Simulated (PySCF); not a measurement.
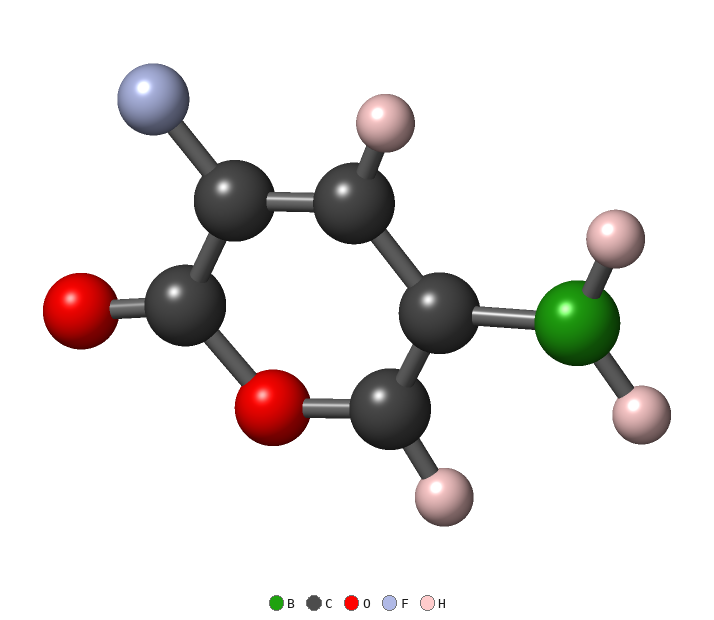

Computed geometry: GFN2-xTB optimisation. No frequency run is at hand to confirm it as a minimum. Properties computed with CAM-B3LYP/def2-SVPD, gas phase (PySCF 2.14.0). Excitations: vertical, linear response.

Computed properties:

The species is C₅H₄BFO₂ (`Bc1coc(=O)c(F)c1`).
- dipole moment: 4.11 D
- HOMO energy (Kohn–Sham orbital): −8.78 eV
- LUMO energy (Kohn–Sham orbital): −1.51 eV
- HOMO–LUMO gap: 7.27 eV
- mean static polarisability: 81.7 bohr³
- lowest vertical singlet excitation: 4.55 eV
- its oscillator strength: 0.050
- brightest of the 8 lowest singlets: 5.00 eV
- its oscillator strength: 0.36

The geometry is semi-empirical. Around B such bond lengths and angles can be off by a tenth of an ångström or more and by several degrees, and values that hang on the shape move with them.

Run time: the TDDFT CAM-B3LYP/def2-SVPD run behind this (13 atoms in its input) took 63 s of wall time on one thread of Arm Neoverse V1, with a peak memory of 0.99 GiB. The host was shared with other jobs, which can slow a run.
